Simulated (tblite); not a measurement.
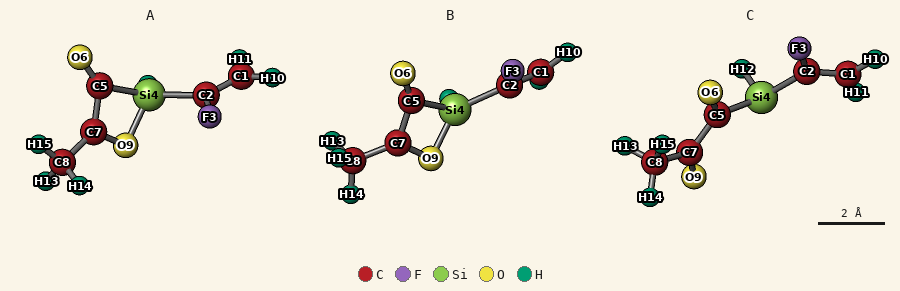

3 geometries from one relaxation of C5H6FO2Si (multiplicity 2), in shuffled order. Style: ball-and-stick. Shown from a free direction.

Computed with GFN2-xTB geometry optimisation, gas phase (tblite). 

Put them in the order of the run, from the start to the converged end.

Answer. C, B, A. They are steps 0, 100, 223, at +1.765 eV, +0.408 eV relative to the last. The atom that moves furthest after the best rigid fit is F3 (2.11 Å). Largest moves by element: F 2.11 Å, O 1.46 Å, H 1.33 Å, C 1.05 Å, Si 0.42 Å. Among the contacts that change: Si4–O9 3.189 → 1.726 Å, Si4–C7 2.907 → 2.308 Å, Si4–C5 1.846 → 1.947 Å, C7–O9 1.255 → 1.356 Å. New bonds form: Si4–O9 (3.19 → 1.73 Å). Bond angles that change, for instance: Si4–C5–C7 122.6° → 85.0°, Si4–C5–O6 119.0° → 142.0°, C5–C7–O9 123.5° → 105.1°. Groups turn about C7–C8 by about 25°. After 223 geometry steps the energy has fallen by 1.765 eV.

Cost: the GFN2-xTB geometry optimisation behind this (15 atoms in its input) took 5.4 s of wall time on one thread of Intel Xeon at 2.5 GHz, with a peak memory of 0.18 GiB. The host was shared, so the time is rough.
